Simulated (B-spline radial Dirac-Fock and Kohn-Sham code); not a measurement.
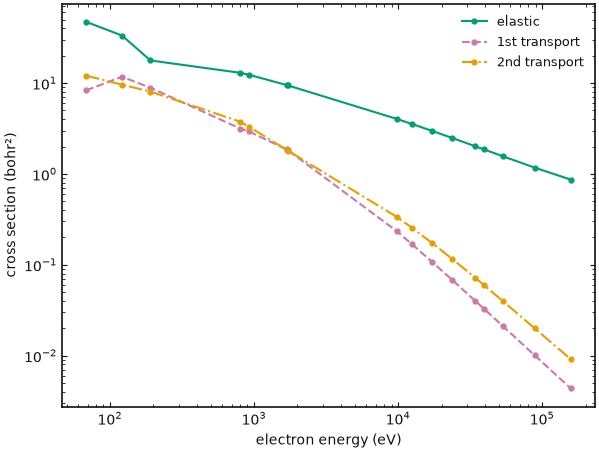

Integrated elastic and transport cross sections for electrons against energy. The figure is for atomic Db. Computed with a B-spline radial atomic code: Dirac partial waves in the static Dirac–Fock field with Furness–McCarthy exchange, no polarisation or absorption.

What can be read from it?

The elastic and first transport cross sections are 47.3 and 8.33 bohr² at 68.3 eV, 3.55 and 0.168 bohr² at 12.5 keV and 0.865 and 0.00436 bohr² at 158 keV. Their ratio goes from 5.7 through a lowest value of 2.0 at 191 eV and then grows to 200 as the scattering turns forward. The model is rough under about 200 eV.
